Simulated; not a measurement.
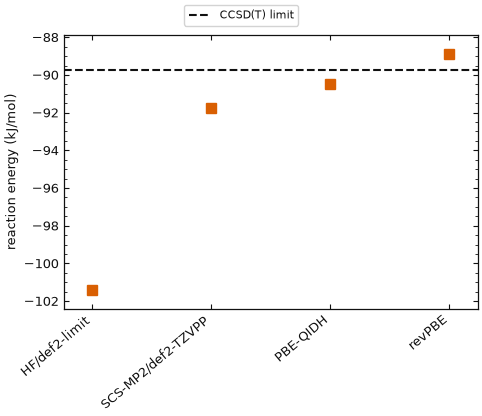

Electronic reaction energy of CH₅F₃Si₂ (C[SiH2][Si](F)(F)F) + HCl (Cl) → Si₂H₂ClF₃ (F[Si](F)(F)[SiH2]Cl) + CH₄ (C) (SMILES in brackets) at several levels (functionals in def2-TZVPP unless a basis is named), isolated molecules at PBE0-D4 triple-zeta geometries, minima by their frequencies, no zero-point or thermal terms. The line is frozen-core CCSD(T) at the basis limit (MP2 extrapolated from triple and quadruple zeta, plus CCSD(T) less MP2 in a smaller set). PBE-QIDH holds a correlation term that converges slowly with the basis, so part of the distance to the limit is basis error. No dispersion term is added to PBE-QIDH. The distance of SCS-MP2/def2-TZVPP to the limit includes basis error.

**What range do the values span, the line included?**

From −101.4 kJ/mol (HF/def2-limit) to −88.9 kJ/mol (revPBE).

**What do zero-point energy and temperature add?**

Zero-point change 7.8 kJ/mol; at 298.15 K and 1 bar the CCSD(T) limit plus thermal terms gives an enthalpy of reaction of −82.5 and a free energy of −80.9 kJ/mol (harmonic PBE0-D4 modes, ideal gas).
